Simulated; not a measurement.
**C₄H₁₃N₂OY: density, localisation and related maps**

| atom | x (Å) | y (Å) | z (Å) |
| --- | --- | --- | --- |
| C | 0.8705 | -1.5944 | -1.8001 |
| N | 0.6046 | -0.1807 | -1.7709 |
| C | 0.9128 | 0.4249 | -3.0427 |
| Y | -0.1490 | 0.9870 | -0.1207 |
| O | -0.4346 | 2.9837 | -0.3616 |
| N | -0.5905 | 0.0655 | 1.7800 |
| C | -0.4568 | -1.3181 | 2.1512 |
| C | -1.0866 | 0.8464 | 2.8861 |
| H | 0.2728 | -2.1178 | -2.5652 |
| H | 0.6384 | -2.0627 | -0.8367 |
| H | 1.9277 | -1.8179 | -2.0209 |
| H | 1.9721 | 0.2968 | -3.3219 |
| H | 0.3171 | -0.0033 | -3.8661 |
| H | 0.7115 | 1.5025 | -3.0248 |
| H | -0.5713 | 3.9206 | -0.4569 |
| H | 0.2430 | -1.4610 | 2.9916 |
| H | -0.0813 | -1.9196 | 1.3156 |
| H | -1.4166 | -1.7630 | 2.4632 |
| H | -0.4173 | 0.8056 | 3.7616 |
| H | -2.0763 | 0.5032 | 3.2311 |
| H | -1.1903 | 1.9022 | 2.6082 |

Geometry: PBE0-D4/def2-TZVP; core potentials replace the inner electrons of Y.

All numbers below come from RKS PBE0-D4/def2-TZVPP.

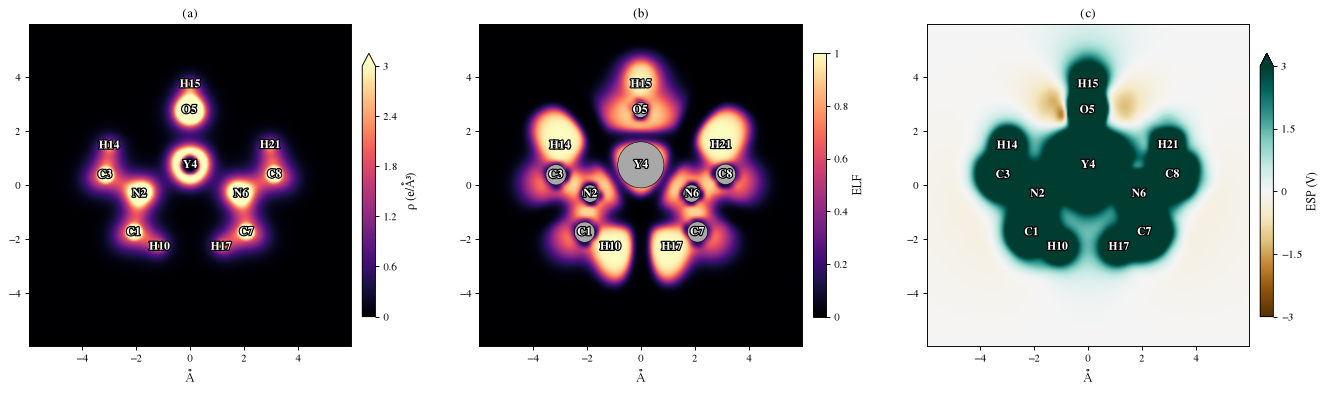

Figure 1. (a) electron density; (b) ELF; (c) molecular electrostatic potential on the plane of atoms C1, Y4 and N6. Grey discs cover the atomic cores in the ELF map.

### Interpret the plot.

- Atoms in the plane: C, N, Y, O and H.
- C–N (1.44 Å): ρ is about 2 e/Å³ halfway; the ELF peaks at about 0.90 between the atoms (a shared electron pair).
- Y–O (2.03 Å): ρ at the midpoint is about 0.68 e/Å³; the ELF peaks at about 0.85 in the valence shell of O, 0.6 Å from its nucleus, and drops to about 0.15 between the two atoms: a largely ionic contact.
- Y–N (2.16 Å): the density is about 0.62 e/Å³ at the midpoint; the ELF peaks at about 0.90 in the valence shell of N, 0.6 Å from its nucleus, and drops to about 0.20 between the two atoms: a closed-shell, largely ionic contact.
- C–Y (3.15 Å): ρ at the midpoint is about 0.43 e/Å³; the ELF is about 0.55 at the midpoint.
- O–H (0.95 Å): the density is about 3.8 e/Å³ at the midpoint; the ELF climbs to about 1 towards the hydrogen, as it does in any bond to H: an ordinary covalent bond to hydrogen.
- In this plane, outside the dense part of the molecule, the potential is most negative (−1.4 V) near O5.

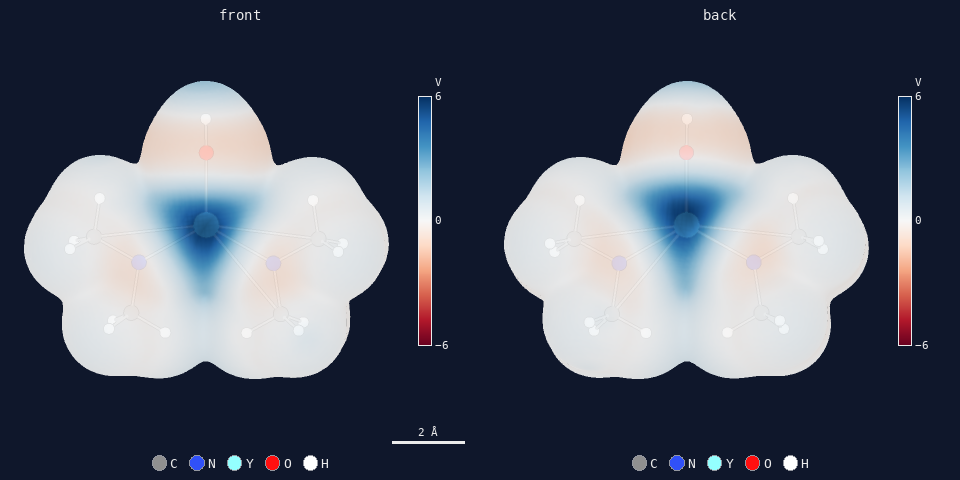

Figure 2. The molecular electrostatic potential painted on the density surface at 0.002 e/bohr³, seen from the front and from behind; red is negative and blue positive.

### Where is the surface potential most negative and most positive?

The most negative region (about −0.9 V, or −21 kcal/mol for a unit charge) lies over O5, the most positive (about +5.6 V, or +129 kcal/mol for a unit charge) over Y4.

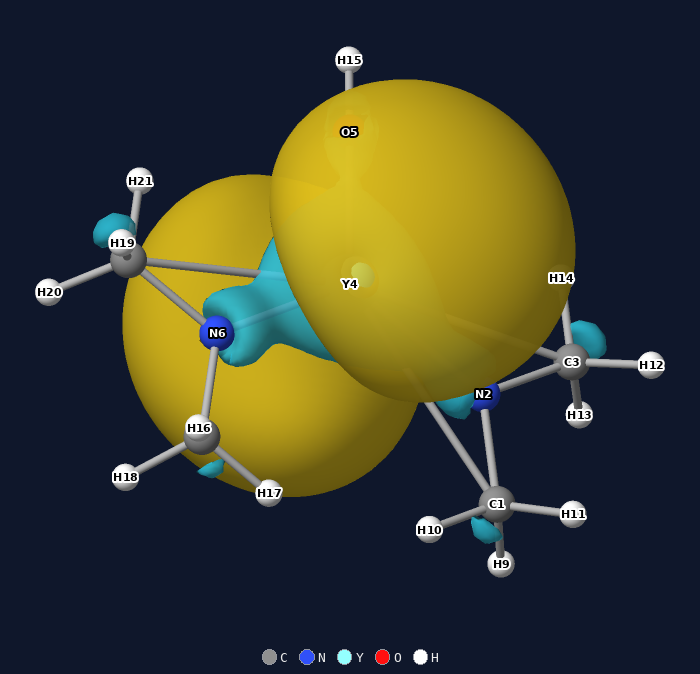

Figure 3. The LUMO at ±0.06 Å⁻³ᐟ² (yellow and cyan are the two phases), seen at a tilt.

### Where does this orbital lie, and at what energy?

Its weight (Hirshfeld) is mainly on Y4 (about 85 %). Its energy is −1.24 eV.

The PBE0-D4/def2-TZVPP single point behind this (21 atoms in its input) took 2.8 s on one NVIDIA H100 GPU, with 4 threads of AMD EPYC 7R13. Launch command: `dft run in.yaml --threads 4 --pin off --events-out ev --progress --plain --max-ram 66560MiB --backend cuda --devices 0, --max-vram 37GiB`. The host and GPU were shared, and the program was a development build.
